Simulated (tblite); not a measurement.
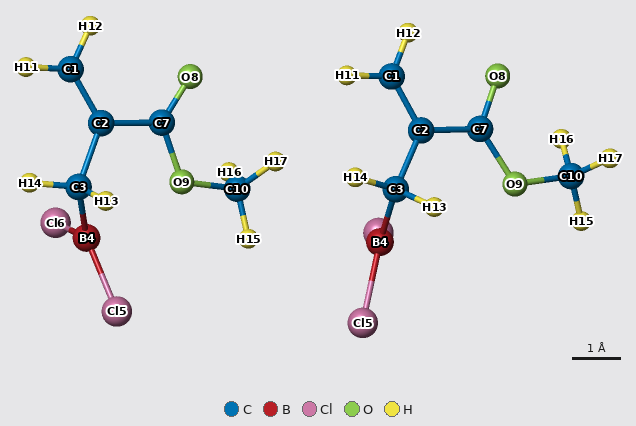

Two geometries of C$_{5}$H$_{7}$BCl$_{2}$O$_{2}$, drawn at one scale. One is the start of a relaxation, the other its converged end. The picture is a ball-and-stick view, seen at a tilt.

Computed with GFN2-xTB geometry optimisation, gas phase (tblite 0.8.0). 

Which one is relaxed?

The left one is the relaxed one. Over 142 geometry steps the energy falls by 81.2 kJ/mol. Cl5 moves most after the best rigid fit: 1.64 Å. By element the largest moves are Cl 1.64 Å, H 0.81 Å, B 0.56 Å, C 0.43 Å, O 0.33 Å. Among the contacts that change: B4–Cl5 1.874 → 1.718 Å, B4–Cl6 1.835 → 1.726 Å, C7–O8 1.270 → 1.203 Å, C7–O9 1.400 → 1.349 Å. Among the angles between lasting bonds that change: C2–C7–O9 120.5° → 110.8°, C2–C7–O8 117.3° → 126.1°, C3–C2–C7 122.5° → 115.7°. Among other motions, groups turn about C3–B4 by about 40°, O9–C10 by about 30°.

Timing: the GFN2-xTB geometry optimisation behind this (17 atoms in its input) took 1.4 s (wall time) on one thread of Arm Neoverse V1, with a peak memory of 0.18 GiB. The host was shared with other jobs, which can slow a run.
